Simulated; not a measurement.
# Transmission over the surface Brillouin zone: Ir(110) / one layer of Pd(110) / Ir(110)

Electrons pass Ir(110) / one layer of Pd(110) / Ir(110) along the stacking direction (PBE). Each point is one wave vector in the plane, which is kept on the way through; one spin is counted, at 0.01 eV from the Fermi level. The mesh has 26 × 20 points. All parts share one lattice in the plane, so those that would have another are stretched or squeezed there. The atoms stand where they were built, without relaxation. Spin–orbit coupling is left out.

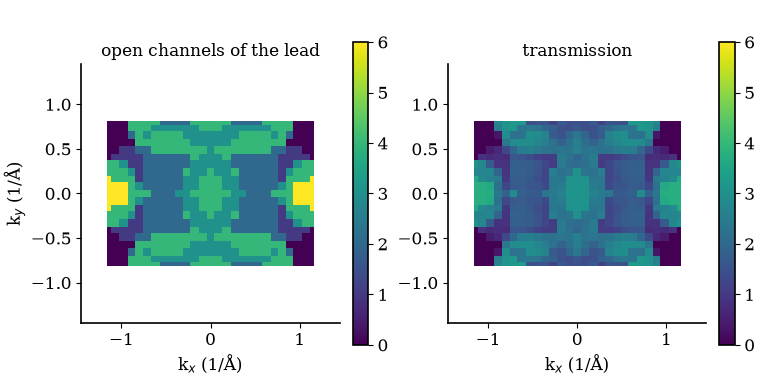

Averaged over the zone the lead offers 2.75 channels a cell and 1.9 pass, 68 %. Over 9 % of the zone the lead has no channel at this energy, so nothing can pass there.

Values given without a source come from calculations.

Measured cost: 17 min on 4 threads of Arm Neoverse N1, shared host (SCF and transmission, PBE, Ir13Pd, 14 atoms, k-mesh 14×10×2, cutoff 420 eV).
